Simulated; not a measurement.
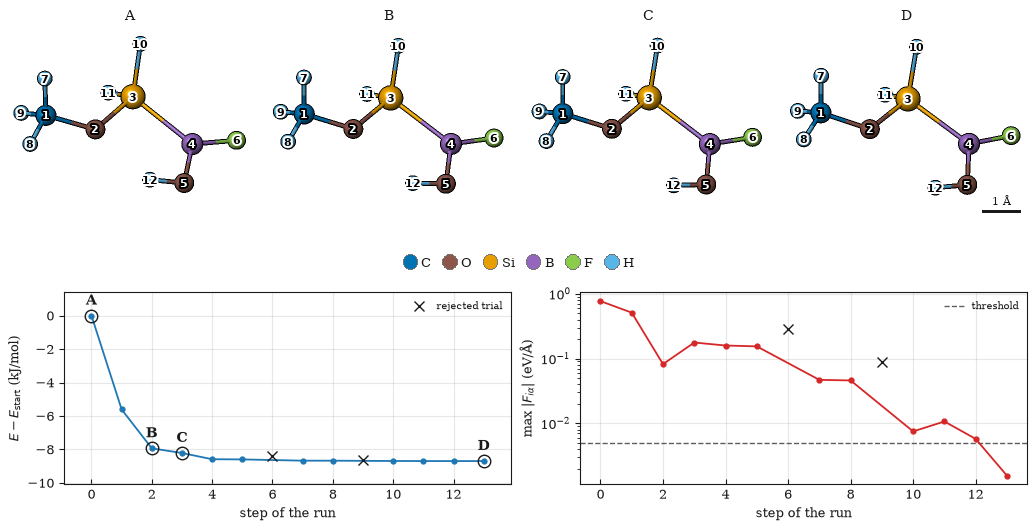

Frames of a relaxation of CH₆BFO₂Si, marked on the history of the run. Style: ball-and-stick. Shown from a free direction.

The start comes from PBE-D4/def2-SVP.

Computed with an electronic-structure code, RKS PBE0-D4/def2-TZVP. (force threshold 0.005 eV/Å; at most 150 steps)

> Describe the path.

The atom that moves furthest after the best rigid fit is H12 (0.31 Å). Largest moves by element: H 0.31 Å, O 0.18 Å, F 0.15 Å, Si 0.11 Å, C 0.09 Å, B 0.01 Å. Near-neighbour distances that change, for instance: O2–Si3 1.710 → 1.659 Å, O5–H12 0.987 → 0.964 Å, C1–H7 1.114 → 1.096 Å, Si3–H10 1.511 → 1.493 Å. Among the angles between lasting bonds that change: O2–Si3–B4 95.1° → 100.2°, Si3–B4–O5 113.8° → 118.7°, B4–O5–H12 107.7° → 111.3°. Over 11 accepted moves (13 points after the start) the energy falls by 8.69 kJ/mol. The largest force component goes from 0.77 to 0.0016 eV/Å. The line search rejected the trial steps at points 6, 9 of the run, counted from 0. The run took 62 s on 4 threads of Arm Neoverse V1 (shared host). From step 0 to 2: H12 moves most (0.14 Å), energy −7.93 kJ/mol. From step 2 to 3: H12 moves most (0.08 Å), energy −0.28 kJ/mol. From step 3 to 13: H12 moves most (0.09 Å), energy −0.48 kJ/mol.
